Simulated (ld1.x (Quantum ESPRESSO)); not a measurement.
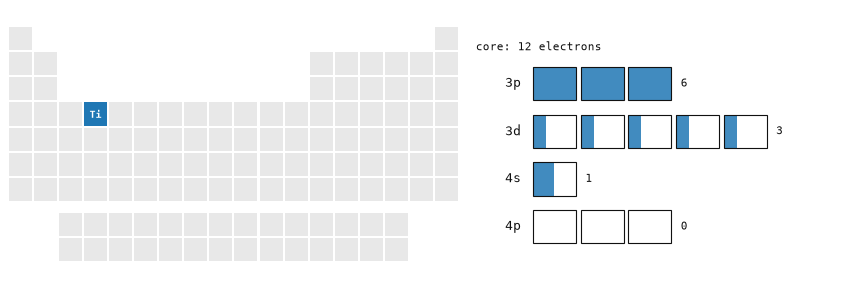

*Left, the place of titanium in the periodic table; right, the valence shells of the reference configuration: a box for each of the 2l + 1 orbitals, shaded by the share of the shell that is filled, with the electron count at the right. The shells are those of the unaltered input.*

**Ti: pseudopotential generation**

- system: titanium (Ti, Z = 22), core [Ne] 3s2, reference valence 3p6 3d3 4s1 4p0, valence charge 10. (This line and the method describe the unaltered input from which the odd one was made.)
- method: TM potential, PBEsol, fully relativistic, made with ld1.x (Quantum ESPRESSO) 7.5

**The input**
```
 &input
   title='Ti', zed=22., rel=2, dft='PBESOL', iswitch=3,
   config='[Ar] 3d3 4s1 4p0', rel_dist='average',
   nld=5, rlderiv=2.75, eminld=-5.0, emaxld=5.0, deld=0.02
 /
 &inputp
   pseudotype=2, tm=.true., lloc=0, rcloc=1.55,
   nlcc=.true.,
   file_pseudopw='Ti.UPF', file_wfcaegen='ae.wfc', file_wfcncgen='nc.wfc', file_beta='beta', file_chi='chi'
 /
3
4S  1  0   1.00   0.00  2.35  2.35  0.0
3P  2  1   6.00   0.00  1.35  1.35  0.0
3D  3  2   3.00   0.00  2.55  2.55  0.0
 &test
   configts(1)='3p6 3d3 4s1 4p0'
 /
```

Hardware: 1 CPU thread, shared host.

Launched with:
```bash
ld1.x < Ti.in > Ti.out
```

**Log**
```
     Program LD1 v.7.5

 %%%%%%%%%%%%%%%%%%%%%%%%%%%%%%%%%%%%%%%%%%%%%%%%%%%%%%%%%%%%%%%%%%%%%%%%%%%%%%
     Error in routine ld1_setup (5):
     mismatch between lloc and l of spin-orbit split wfc chosen for local potential
 %%%%%%%%%%%%%%%%%%%%%%%%%%%%%%%%%%%%%%%%%%%%%%%%%%%%%%%%%%%%%%%%%%%%%%%%%%%%%%

     stopping ...
```

**Outcome**

- outcome: refused by the program

**What went wrong**

This input holds a deliberate fault: lloc set to 0 without reordering the list of waves. The generator stopped with the message “ld1_setup: mismatch between lloc and l of spin-orbit split wfc chosen for local potential”.

Timing: the calculation behind this lasted 0.01 s of wall time on one thread (processor not recorded).
